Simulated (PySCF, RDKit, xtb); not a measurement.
**Solving [SiPF2]−, step by step**

Given the formula [SiPF2]− (charge -1) and nothing else, which arrangement of the atoms is the most stable in the gas at 298.15 K, and what are its properties?

Plan: many cheap relaxations first (GFN2-xTB), then density-functional screening, relaxation at PBE0-D3(BJ)/def2-SVPD, vibrations (at GFN2-xTB) and a final energy. The numbers are computed, not measured.

1 further run of the same task is left out (it didn't finish).

## (1) Drawing up candidates

All bonding patterns within simple valence rules are listed by program: one Lewis structure each, at most two rings and one unusual centre or charged pair. O–O, O–halogen and N–halogen bonds and N–N–N chains are not drawn. That gives 4 candidates.

| label | SMILES | spin |
| --- | --- | --- |
| c237 | F[Si](F)=[P-] | singlet |
| c255 | F/[Si-]=P\F | singlet |
| c353 | F/[Si-]=P/F | singlet |
| c459 | FP(F)#[Si-] | singlet |

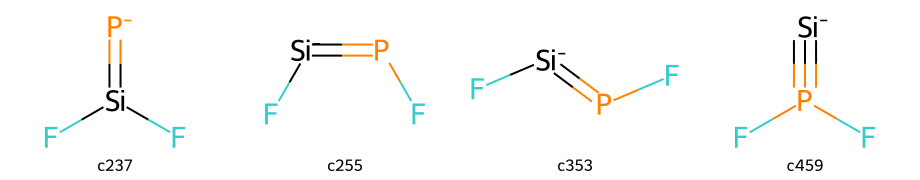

Structural formulas of the candidates.

Candidates are built by distance geometry, with a force field where one applies, in up to four conformers (letters a to d). 16 starts with atoms placed at random are added, to find patterns that the rules miss.

## (2) First filter: tight binding

All 20 starts are relaxed the same way. One of them, c330 (atoms placed at random), in full:

The input, start.xyz:

```xyz
4
c330
F     -0.696940    -0.703170    -1.565300
F      0.806290    -0.437650     0.903990
P     -1.305570     0.333560    -0.673420
Si     1.245660    -1.083970    -0.312180
```

Command:

```bash
xtb start.xyz --gfn 2 --opt --chrg -1
```

Output, shortened:

```text
* xtb version 6.7.1
[...]
          :  # basis functions                  28          :
[...]
          :  # electrons                        24          :
[...]
          :  Hamiltonian                  GFN2-xTB          :
[...]
          :  net charge                         -1          :
          :  unpaired electrons                  0          :
[...]
   *** convergence criteria satisfied after 23 iterations ***
[...]
   *** GEOMETRY OPTIMIZATION CONVERGED AFTER 13 ITERATIONS ***
[...]
   *** convergence criteria satisfied after 3 iterations ***
[...]
         ::                     SUMMARY                     ::
         :::::::::::::::::::::::::::::::::::::::::::::::::::::
         :: total energy             -13.979813353969 Eh    ::
         :: gradient norm              0.000748412152 Eh/a0 ::
         :: HOMO-LUMO gap              1.888094911626 eV    ::
         ::.................................................::
         :: SCC energy               -14.000570642684 Eh    ::
         :: -> isotropic ES            0.162209926789 Eh    ::
         :: -> anisotropic ES         -0.020448273759 Eh    ::
         :: -> anisotropic XC         -0.004126450398 Eh    ::
         :: -> dispersion             -0.002720447343 Eh    ::
         :: repulsion energy           0.020757288715 Eh    ::
         :: add. restraining           0.000000000000 Eh    ::
         :: total charge              -1.000000000000 e     ::
         :::::::::::::::::::::::::::::::::::::::::::::::::::::
[...]
        12        2.0000           -0.1291619              -3.5147 (HOMO)
        13                         -0.0597757              -1.6266 (LUMO)
[...]
          | TOTAL ENERGY              -13.979813353969 Eh   |
          | GRADIENT NORM               0.000748412152 Eh/α |
          | HOMO-LUMO GAP               1.888094911626 eV   |
           -------------------------------------------------
[...]
```

Hardware: 2 threads of Arm Neoverse V2, shared host.

## (3) The minima found

19 of the 20 relaxations converged; the search merged 15 into others by its test of bonds and energy. 4 distinct structures remain:

| label | start | SMILES after | spin | energy (kcal/mol) |
| --- | --- | --- | --- | --- |
| c324 | random and drawn | F[Si](F)=[P-] | singlet | 0.0 |
| c716 | random and drawn | F/[Si-]=P/F | singlet | 15.7 |
| c491 | random and drawn | F/[Si-]=P\F | singlet | 23.3 |
| c145 | random and drawn | FP(F)#[Si-] | singlet | 59.9 |

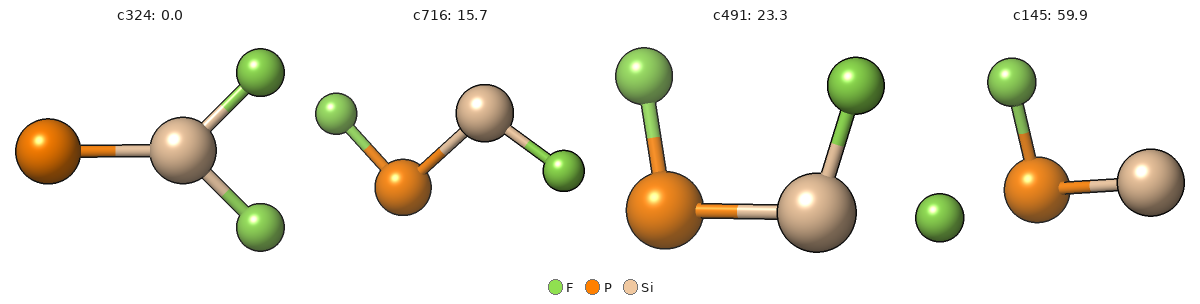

The 4 lowest minima that did not fall apart, with their GFN2-xTB energies in kcal/mol.

## (4) Second filter: single points

A choice of the minima (the low ones first, few conformers of a pattern, up to a cap) and the lowest that fell apart get a single point at r2SCAN-D4/def2-SVPD on the tight-binding geometry, and one at HF/STO-3G for comparison. Some singlets are also tried as triplets at the same geometry (label ending in t). The first, c324:

The input, input.py:

```python
from pyscf import gto, dft

mol = gto.Mole()
mol.atom = [
    ('F', (0.514286, -1.454189, 0.903087)),
    ('F', (0.715837, 0.844650, 1.290838)),
    ('P', (-0.040720, 0.270136, -1.968563)),
    ('Si', (0.374926, -0.094877, -0.021192)),
]
mol.charge = -1
mol.max_memory = 3720
mol.basis = 'def2-svpd'
mol.verbose = 3
mol.build()

myscf = dft.RKS(mol)
myscf.xc = 'r2scan'
myscf = myscf.density_fit(auxbasis='def2-universal-jkfit')
myscf.disp = 'd4'
myscf.grids.level = 3
myscf.max_cycle = 100
myscf.conv_tol = 1e-09
myscf.kernel()
if not myscf.converged:
    myscf = myscf.newton().run(myscf.mo_coeff, myscf.mo_occ)

etot = myscf.e_tot
print('E(%s) = %.9f' % ('R2SCAN', etot))
```

Command:

```bash
OMP_NUM_THREADS=2 python input.py
```

Output:

```text
converged SCF energy = -830.202065789289
E(R2SCAN) = -830.202065789
```

Run time: 6 s. Hardware: 2 threads of Arm Neoverse V2, shared host; peak memory 0.41 GiB.

Relative energies in kcal/mol, each column from its lowest structure that stays in one piece:

```csv
label,SMILES,spin,GFN2-xTB,HF/STO-3G,r2SCAN-D4/def2-SVPD
c324,F[Si](F)=[P-],singlet,0.0,19.1,0.0
c716,F/[Si-]=P/F,singlet,15.7,0.0,29.7
c491,F/[Si-]=P\F,singlet,23.3,2.3,30.8
c324t,F[Si](F)=[P-],triplet,–,–,58.3
c716t,F/[Si-]=P/F,triplet,–,–,79.3
c145,FP(F)#[Si-],singlet,59.9,87.6,89.2
```

(Part 1 of 3 ends here.)
